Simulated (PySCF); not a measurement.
LaH (triplet)

```yaml
atoms:
  - { symbol: La, position_ang: [0.0000, 0.0000, -0.0149] }
  - { symbol: H, position_ang: [0.0000, 0.0000, 2.0591] }
```

The calculation used PySCF, PBE0/x2c-TZVPall, spin-free X2C-1e, Gaussian nucleus, at a bond length of 2.074 Å.

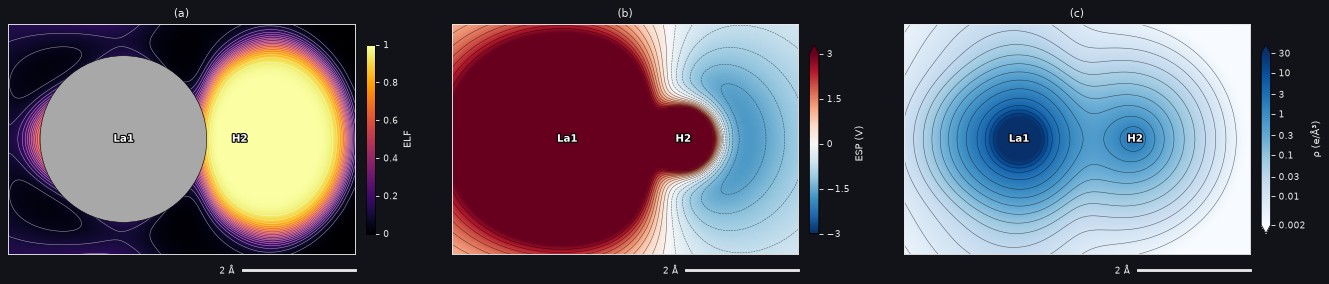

Figure 1. (a) ELF; (b) electrostatic potential; (c) electron density on a plane that holds the molecular axis. Grey discs cover the atomic cores in the ELF map.

**Interpret the plot.**

Atoms in the plane: La and H. La–H (2.07 Å): the density is about 0.84 e/Å³ at the midpoint; the ELF climbs to about 1 towards the hydrogen. In this plane, outside the dense part of the molecule, the potential is most negative (−1.7 V) near H2.

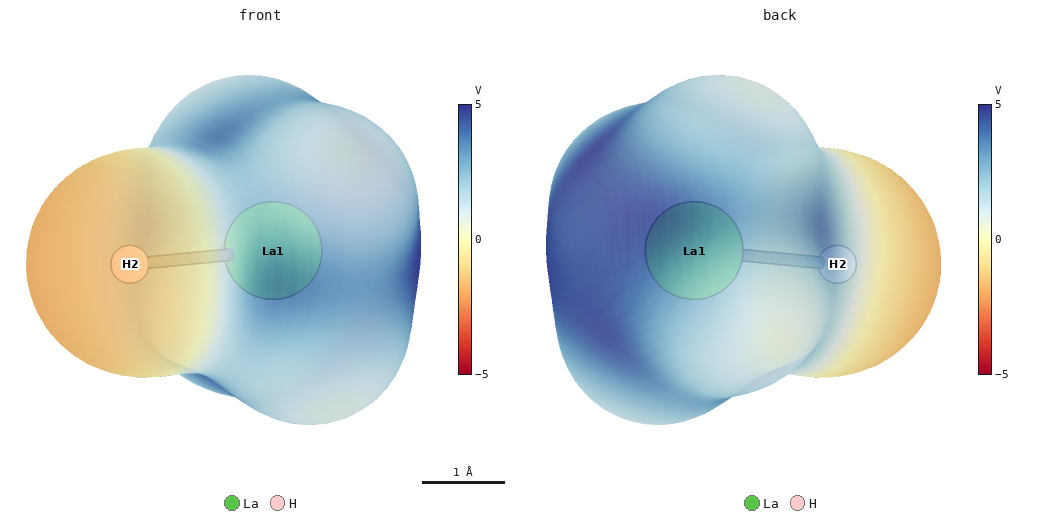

Figure 2. The molecular electrostatic potential painted on the density surface at 0.004 e/bohr³, seen from the front and from behind; the colour scale runs from red (negative) to blue (positive).

**Describe the electrostatic potential map.**

The most negative region (about −1.7 V) lies over H2, the most positive (about +4.8 V) over La1.
